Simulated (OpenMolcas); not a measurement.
# NH (SMILES [NH]): a chain of runs

Wanted: the energy (UHF/3-21G), then a single-point energy (CASSCF(4,4)/3-21G), then the energy (CASPT2(4,4)/3-21G), then the energy (SC-NEVPT2(4,4)/3-21G), then the energy (MRCI(4,4)/3-21G) of NH. 

The results are computed with OpenMolcas 26.06.

## Step 1: Starting point

NH: 2 atoms, total charge 0, spin state triplet. SMILES: `[NH]`. The N1–H2 distance was set to 1.554 Å, away from the relaxed value.

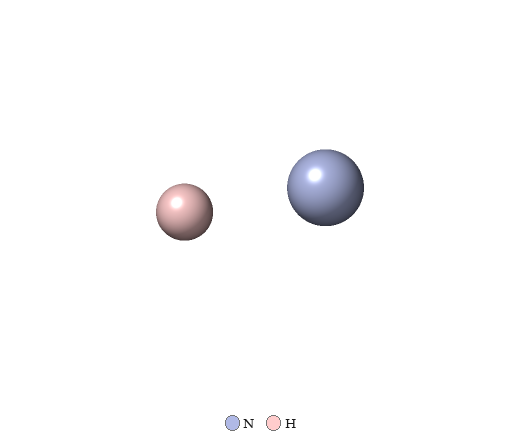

Viewed from a chosen angle; nitrogen light blue, hydrogen pink.

## Step 2: A single-point energy at UHF/3-21G (run 1)

The input, step1.input:

```
&GATEWAY
 BasLib=$CurrDir
 Coord
 2
 bohr
 N      0.00000000     0.00000000    -0.97904821
 H      0.00000000     0.00000000     1.95815311
 Basis=3-21G
 Group=NoSym

&SEWARD

&SCF
 UHF
 Spin=3
 Scramble=0.25
 PrOrbitals=1 1
```

The basis set 3-21G is read from a file made from the Basis Set Exchange's data (not shown).

Run with:

```
$ export MOLCAS_MEM=1860
$ pymolcas step1.input > step1.log
```

The program printed, shortened:

```text
--- Start Module: gateway ---
[...]
--- Stop Module: gateway /rc=_RC_ALL_IS_WELL_ ---
--- Start Module: seward ---
[...]
      Basis functions           11
--- Stop Module: seward /rc=_RC_ALL_IS_WELL_ ---
--- Start Module: scf ---
[...]
       Convergence after  19 Iterations
[...]
::    Total SCF energy                                -54.6130489982
[...]
      Total spin, S                                     1.1630311691
[...]
      Total electronic charge=    8.000000
      Total            charge=   -0.000000
[...]
      Dipole Moment (debye):
      Origin of the operator (angstrom)=    0.0000    0.0000   -0.4137
                   X= -4.3626E-07               Y= -2.8372E-06               Z=  5.3034E-01           Total=  5.3034E-01
      Quadrupole Moment (debye*angstrom):
[...]
--- Stop Module: scf /rc=_RC_ALL_IS_WELL_ ---
[...]
```

Run time: 1.8 s. Hardware: 1 thread of Arm Neoverse V1, shared host; peak memory 0.37 GiB.

## Step 3: A single-point energy at CASSCF(4,4)/3-21G (run 2)

The input, step2.inp:

```
* HN CASSCF

&GATEWAY
 BasLib=$CurrDir
 Coord
 2
 bohr
 N      0.00000000     0.00000000    -0.97904821
 H      0.00000000     0.00000000     1.95815311
 Basis=3-21G
 Group=NoSym

&SEWARD

&RASSCF
 FileOrb=$CurrDir/step1.UnaOrb
 Spin=3
 Nactel=4 0 0
 Inactive=2
 Ras2=4
 OrbListing=Nothing
```

The basis set 3-21G is read from a file made from the Basis Set Exchange's data (not shown).

Run with:

```
$ export MOLCAS_MEM=1860
$ pymolcas step2.inp > step2.log
```

The program printed, shortened:

```text
--- Start Module: gateway ---
[...]
--- Stop Module: gateway /rc=_RC_ALL_IS_WELL_ ---
--- Start Module: seward ---
[...]
      Basis functions           11
--- Stop Module: seward /rc=_RC_ALL_IS_WELL_ ---
--- Start Module: rasscf ---
[...]
      Number of active orbitals                  4
[...]
      Spin quantum number                      1.0
[...]
      Active orbitals                            4
[...]
      Number of CSFs                            15
[...]
      Number of root(s) required                 1
[...]
      Convergence after  9 iterations
[...]
      printout of CI-coefficients larger than  0.05 for root  1
      energy=     -54.641366
      conf/sym  1111     Coeff  Weight
             1  2uu0  -0.94191 0.88720
             6  uduu   0.14277 0.02038
             9  uudu  -0.08243 0.00679
            10  uuud  -0.11658 0.01359
            15  0uu2   0.26838 0.07203
      Natural orbitals and occupation numbers for root  1
      sym 1:   1.815170   1.000000   1.000000   0.184830
      ************************************************************************************************************************
      *                                                    Final results                                                     *
[...]
::    RASSCF root number  1 Total energy:    -54.64136580
[...]
      Total electronic charge=    8.000000
      Total            charge=   -0.000000
[...]
      Dipole Moment (debye):
      Origin of the operator (angstrom)=    0.0000    0.0000   -0.4137
                   X=  4.1346E-07               Y=  5.0504E-07               Z=  6.6213E-01           Total=  6.6213E-01
      Quadrupole Moment (debye*angstrom):
[...]
--- Stop Module: rasscf /rc=_RC_ALL_IS_WELL_ ---
[...]
```

Run time: 1.7 s. Hardware: 1 thread of Arm Neoverse V1, shared host; peak memory 0.37 GiB.

## Step 4: A single-point energy at CASPT2(4,4)/3-21G (run 3)

The input, step3.inp:

```
&GATEWAY
 BasLib = $CurrDir
 Coord
 2
 bohr
 N      0.00000000     0.00000000    -0.97904821
 H      0.00000000     0.00000000     1.95815311
 Basis = 3-21G
 Group = NoSym

&SEWARD

&RASSCF
 FileOrb = $CurrDir/step2.RasOrb
 Spin = 3
 Nactel = 4 0 0
 Inactive = 2
 Ras2 = 4
 OrbListing = Nothing

&CASPT2
 Imaginary = 0.1
 Frozen = 1
```

The basis set 3-21G is read from a file made from the Basis Set Exchange's data (not shown).

Run with:

```
$ export MOLCAS_MEM=1860
$ pymolcas step3.inp > step3.log
```

The program printed, shortened:

```text
--- Start Module: gateway ---
[...]
--- Stop Module: gateway /rc=_RC_ALL_IS_WELL_ ---
[...]
      Basis functions           11
[...]
--- Start Module: rasscf ---
[...]
      Number of active orbitals                  4
[...]
      Spin quantum number                      1.0
[...]
      Active orbitals                            4
[...]
      Number of CSFs                            15
[...]
      Number of root(s) required                 1
[...]
      Convergence after  4 iterations
[...]
      printout of CI-coefficients larger than  0.05 for root  1
      energy=     -54.641366
      conf/sym  1111     Coeff  Weight
             1  2uu0  -0.94191 0.88720
             6  uduu   0.14277 0.02038
             9  uudu  -0.08243 0.00679
            10  uuud  -0.11658 0.01359
            15  0uu2   0.26838 0.07203
      Natural orbitals and occupation numbers for root  1
      sym 1:   1.815170   1.000000   1.000000   0.184830
      ************************************************************************************************************************
      *                                                    Final results                                                     *
[...]
::    RASSCF root number  1 Total energy:    -54.64136580
[...]
      Total electronic charge=    8.000000
      Total            charge=   -0.000000
[...]
      Dipole Moment (debye):
      Origin of the operator (angstrom)=    0.0000    0.0000   -0.4137
                   X=  5.2395E-08               Y=  6.4114E-08               Z=  6.6213E-01           Total=  6.6213E-01
      Quadrupole Moment (debye*angstrom):
[...]
--- Stop Module: rasscf /rc=_RC_ALL_IS_WELL_ ---
--- Start Module: caspt2 ---
[...]
 ###    WARNING: User changed nr of frozen orbitals.                         ###
 ###############################################################################
[...]
      E2 (Variational):          -0.0353269140
      Total energy:             -54.6766927158
[...]
      Reference weight:           0.98985
[...]
::    CASPT2 Root  1     Total energy:    -54.67669272
[...]
--- Stop Module: caspt2 /rc=_RC_ALL_IS_WELL_ ---
[...]
```

It took 1.7 s on 1 thread of Arm Neoverse V1, shared host; peak memory 0.37 GiB.

## Step 5: The energy at SC-NEVPT2(4,4)/3-21G (run 4)

The input, step4.input:

```
* HN NEVPT2
>>> EXPORT MOLCAS_PRINT=2
&gateway
baslib
$CurrDir
coord
2
bohr
N      0.00000000     0.00000000    -0.97904821
H      0.00000000     0.00000000     1.95815311
basis
3-21G
group
NoSym
&seward
&rasscf
fileorb
$CurrDir/step2.RasOrb
spin
3
nactel
4 0 0
inactive
2
ras2
4
orblisting
Nothing
&caspt2
sc-nevpt2
frozen
1
```

The basis set 3-21G is read from a file made from the Basis Set Exchange's data (not shown).

Run with:

```
$ export MOLCAS_MEM=1860
$ pymolcas step4.input > step4.log
```

The program printed, shortened:

```text
--- Start Module: gateway ---
[...]
--- Stop Module: gateway /rc=_RC_ALL_IS_WELL_ ---
[...]
      Basis functions           11
[...]
--- Start Module: rasscf ---
[...]
      Number of active orbitals                  4
[...]
      Spin quantum number                      1.0
[...]
      Active orbitals                            4
[...]
      Number of CSFs                            15
[...]
      Number of root(s) required                 1
[...]
      Convergence after  4 iterations
[...]
      printout of CI-coefficients larger than  0.05 for root  1
      energy=     -54.641366
      conf/sym  1111     Coeff  Weight
             1  2uu0  -0.94191 0.88720
             6  uduu   0.14277 0.02038
             9  uudu  -0.08243 0.00679
            10  uuud  -0.11658 0.01359
            15  0uu2   0.26838 0.07203
      Natural orbitals and occupation numbers for root  1
      sym 1:   1.815170   1.000000   1.000000   0.184830
      ************************************************************************************************************************
      *                                                    Final results                                                     *
[...]
::    RASSCF root number  1 Total energy:    -54.64136580
[...]
      Total electronic charge=    8.000000
      Total            charge=   -0.000000
[...]
      Dipole Moment (debye):
      Origin of the operator (angstrom)=    0.0000    0.0000   -0.4137
                   X=  5.2395E-08               Y=  6.4114E-08               Z=  6.6213E-01           Total=  6.6213E-01
      Quadrupole Moment (debye*angstrom):
[...]
--- Stop Module: rasscf /rc=_RC_ALL_IS_WELL_ ---
--- Start Module: caspt2 ---
[...]
 ###    WARNING: User changed nr of frozen orbitals.                         ###
 ###############################################################################
[...]
      E2 (Variational):          -0.0326413045
[...]
      E2 (Variational):          -0.0325058368
      Total energy:             -54.6738716387
[...]
      Reference weight:           0.99154
[...]
::    SC-NEVPT2 Root  1     Total energy:    -54.67387164
[...]
--- Stop Module: caspt2 /rc=_RC_ALL_IS_WELL_ ---
[...]
```

Run time: 1.8 s. Hardware: 1 thread of Arm Neoverse V1, shared host; peak memory 0.37 GiB.

## Step 6: The energy at MRCI(4,4)/3-21G (run 5)

The input, step5.inp:

```
>>> EXPORT MOLCAS_PRINT=2

&GATEWAY
 BasLib=$CurrDir
 Coord
 2
 bohr
 N      0.00000000     0.00000000    -0.97904821
 H      0.00000000     0.00000000     1.95815311
 Basis=3-21G
 Group=NoSym

&SEWARD

&RASSCF
 FileOrb=$CurrDir/step2.RasOrb
 Spin=3
 Nactel=4 0 0
 Inactive=2
 Ras2=4
 OrbListing=Nothing

&MOTRA
 LumOrb
 Frozen=1

&GUGA
 Electrons=6
 Spin=3
 Inactive=1
 Active=4
 CIAll=1

&MRCI
 SDCI
```

The basis set 3-21G is read from a file made from the Basis Set Exchange's data (not shown).

Run with:

```
$ export MOLCAS_MEM=1860
$ pymolcas step5.inp > step5.log
```

The program printed, shortened:

```text
--- Start Module: gateway ---
[...]
--- Stop Module: gateway /rc=_RC_ALL_IS_WELL_ ---
[...]
      Basis functions           11
[...]
      Number of active orbitals                  4
[...]
      Spin quantum number                      1.0
[...]
      Active orbitals                            4
[...]
      Number of CSFs                            15
[...]
      Number of root(s) required                 1
[...]
      Convergence after  4 iterations
[...]
      printout of CI-coefficients larger than  0.05 for root  1
      energy=     -54.641366
      conf/sym  1111     Coeff  Weight
             1  2uu0  -0.94191 0.88720
             6  uduu   0.14277 0.02038
             9  uudu  -0.08243 0.00679
            10  uuud  -0.11658 0.01359
            15  0uu2   0.26838 0.07203
      Natural orbitals and occupation numbers for root  1
      sym 1:   1.815170   1.000000   1.000000   0.184830
      ************************************************************************************************************************
      *                                                    Final results                                                     *
[...]
::    RASSCF root number  1 Total energy:    -54.64136580
[...]
      Dipole Moment (debye):
      Origin of the operator (angstrom)=    0.0000    0.0000   -0.4137
                   X=  5.2395E-08               Y=  6.4114E-08               Z=  6.6213E-01           Total=  6.6213E-01
      Quadrupole Moment (debye*angstrom):
[...]
      *** WARNING: Default frozen orbitals is overwritten by user input.
      *** Default values:   1
[...]
--- Start Module: guga ---
[...]
--- Stop Module: guga /rc=_RC_ALL_IS_WELL_ ---
--- Start Module: mrci ---
[...]
       (But an ACPF correction will be computed)
       USE THE DEFAULT ACPF G-VALUE GFAC=  0.33333333333333331
[...]
                      CI ENERGY:   -54.68153123
[...]
                ACPF CORRECTION:    -0.00036425
[...]
      Total electronic charge=    8.000000
      Total            charge=    0.000000
[...]
     ACPF CORRECTION:     -0.00036425
[...]
  CI State   1     Total energy:    -54.68153123     QDav:     -0.00054887     QACPF:     -0.00036425
[...]
--- Stop Module: mrci /rc=_RC_ALL_IS_WELL_ ---
[...]
```

Wall time 1.8 s (1 thread of Arm Neoverse V1, shared host); peak memory 0.37 GiB.

## Step 7: Results

| quantity | value |
| --- | --- |
| run 1, UHF/3-21G: total energy | -54.61305 Eh |
| run 1, UHF/3-21G: dipole moment | 0.53 D |
| run 1, UHF/3-21G: HOMO energy (highest over α and β) | -12.31 eV |
| run 1, UHF/3-21G: LUMO energy (lowest over α and β) | 4.35 eV |
| run 1, UHF/3-21G: ⟨S²⟩ | 2.516 |
| run 2, CASSCF(4,4)/3-21G: total energy | -54.64137 Eh |
| run 2, CASSCF(4,4)/3-21G: dipole moment (CASSCF density) | 0.66 D |
| run 3, CASPT2(4,4)/3-21G: total energy | -54.67669 Eh |
| run 3, CASPT2(4,4)/3-21G: dipole moment (CASSCF density) | 0.66 D |
| run 4, SC-NEVPT2(4,4)/3-21G: total energy | -54.67387 Eh |
| run 4, SC-NEVPT2(4,4)/3-21G: dipole moment (CASSCF density) | 0.66 D |
| run 5, MRCI(4,4)/3-21G: total energy | -54.68153 Eh |
| run 5, MRCI(4,4)/3-21G: dipole moment (CASSCF density) | 0.66 D |

What this shows: ⟨S²⟩ (run 1, UHF/3-21G) is 2.52 where a pure triplet has 2.00: the reference is spin-contaminated.
